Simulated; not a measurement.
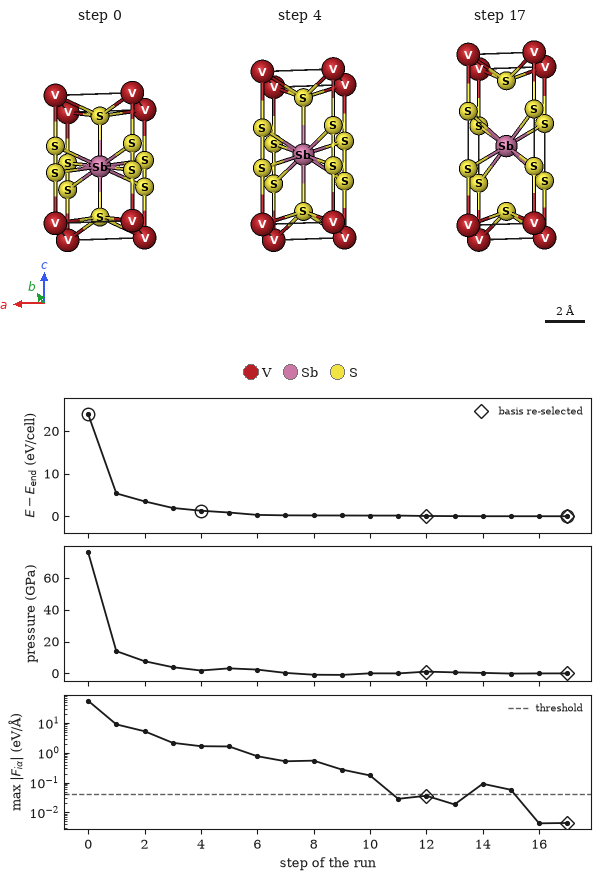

Frames of a relaxation of a crystal of VSbS4 (a generated structure, set up in P4/mmm) (coarse preliminary run), marked on the history of the run. The picture is a ball-and-stick view of the cell of the calculation, seen from a free direction.

All numbers below come from DFT PBE, scalar-relativistic, plane waves, PAW.

Input
```yaml
crystal:
  lattice:
    - [4.0518447, 0.0, 0.0]
    - [0.0, 4.0518447, 0.0]
    - [0.0, 0.0, 6.82409775]
  atoms:
    - { symbol: V, position: [0.0, 0.0, 0.0], spin: 2.0 }
    - { symbol: Sb, position: [0.5, 0.5, 0.5] }
    - { symbol: S, position: [0.0, 0.0, 0.60383803] }
    - { symbol: S, position: [0.5, 0.5, 0.105198] }
    - { symbol: S, position: [0.5, 0.5, 0.894802] }
    - { symbol: S, position: [0.0, 0.0, 0.39616197] }
basis:
  ecutwfc: 420
kpoints:
  mp_grid: { grid: [4, 4, 4] }
hamiltonian:
  xc: pbe
scf:
  occupations: { method: gaussian, width: 0.1 }
  lower_state_search: "off"
output:
  forces: true
  stress: true
  eigenvalues: true
  populations: true
magnetization:
  spin_polarized: true
relax:
  adjacent_minimum: "off"
  f_tol: 0.04
  max_steps: 70
  cell: { stress_tol: 0.4 }
```

Launched with:
```bash
dft run input.yaml --threads 1 --pin off --max-ram 2560MiB --backend cpu --events-out ev --progress --plain --runs-dir out
```

Question: What happens along the run?

Answer: Over 15 accepted moves (17 points after the start) the energy falls by 24.003 eV per cell of the calculation. The largest force component goes from 55 to 0.0044 eV/Å. The pressure goes from 76.09 to −0.01 GPa. At 2 points the geometry stayed and the basis and grid were re-selected for the new cell (energy shift of 91.0 meV per cell of the calculation at most each time). The largest moves relative to the cell, 0.58 Å, are those of S3 and S6. S6 goes along −c. V and Sb stay in place. The volume changes by −2.3 %, with a = b 4.052 → 3.466 Å (−14.5 %), c 6.824 → 9.116 Å (+33.6 %). Among the contacts that change: S3–S6 1.417 → 3.062 Å, Sb2–S4 2.694 → 3.484 Å, S4–S5 1.436 → 2.148 Å, V1–S3 2.703 → 3.027 Å. Near contacts open: S3–S6 (1.42 → 3.06 Å). Among the angles between lasting bonds that change: Sb2–S6–Sb2 152.2° → 116.0°, V1–S4–V1 151.9° → 132.7°, V1–S6–Sb2 103.9° → 122.0°. The space group stays P4/mmm (No. 123). The run took 2.3 min on 1 thread of Intel(R) Xeon(R) Platinum 8488C (Sapphire Rapids) (shared host), peak memory 0.52 GiB. Energy changes below include the shifts from bases selected anew. From step 0 to 4: S atoms move most (0.23 Å), volume +1.6 %, energy −22.702 eV per cell of the calculation. From step 4 to 17: S atoms move most (0.33 Å), volume −3.8 %, energy −1.301 eV per cell of the calculation.

```
step  E − E(0), meV/atom  largest force component, eV/Å  pressure, GPa  volume, Å³/atom                      note
   0                0.00                        55.3963          76.09           18.672                          
   1            -3105.49                         8.9337          14.00           19.854                          
   2            -3417.53                         5.2672           7.68           19.846                          
   3            -3675.56                         2.1534           3.89           19.222                          
   4            -3783.69                         1.6579           1.81           18.967                          
   5            -3855.07                         1.6232           3.16           17.820                          
   6            -3948.20                         0.7656           2.39           17.192                          
   7            -3965.60                         0.5172           0.31           17.255                          
   8            -3969.27                         0.5432          -0.85           17.622                          
   9            -3971.37                         0.2729          -0.95           18.124                          
  10            -3974.37                         0.1734           0.03           17.676                          
  11            -3974.96                         0.0284          -0.02           17.763                          
  12            -3990.12                         0.0360           1.10           17.763  same geometry, new basis
  13            -3996.01                         0.0184           0.65           17.939                          
  14            -4000.21                         0.0910           0.31           18.168                          
  15            -4000.32                         0.0572          -0.12           18.272                          
  16            -4000.41                         0.0043          -0.02           18.248                          
  17            -4000.53                         0.0044          -0.01           18.248  same geometry, new basis
```

Limits of the set-up: the k-point mesh may be coarse for a cell with partly filled bands.
